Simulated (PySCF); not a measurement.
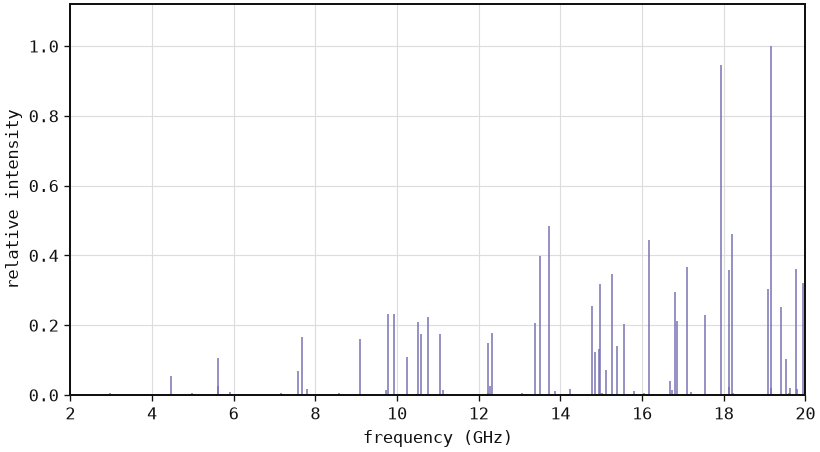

Simulated rotational absorption lines between 2 and 20 GHz at 3 K: rigid rotor with the equilibrium constants and dipole of one optimised conformer (PBE0-D3(BJ)/def2-SVP, PySCF), commonest isotopes; no centrifugal distortion, hyperfine structure, internal rotation or nuclear-spin weights; lines within 1 MHz of each other are summed.

### Which molecule gives this spectrum?
A. C₃H₁₀BN, SMILES C=C[BH2-][NH2+]C
B. C₂H₆O₂Si, SMILES O=COC[SiH3]
C. C₄H₈Ge, SMILES C=C1[CH2][GeH2][CH2]1, singlet

Option B. Rotational constants A, B, C = 6.774, 3.302, 2.315 GHz, |μa|, |μb|, |μc| = 1.07, 1.66, 0.00 D.

Note: coarse grid, loose stop and no frequency check, small forces are noise and the end may be a saddle.

Run times: 3 timed runs behind this (PBE0-D3(BJ)/def2-SVP geometry optimisation; inputs of 11 to 15 atoms) took 31 to 58 s of wall time each, on one thread of Arm Neoverse V1. The hosts were shared with other jobs, which can slow a run.
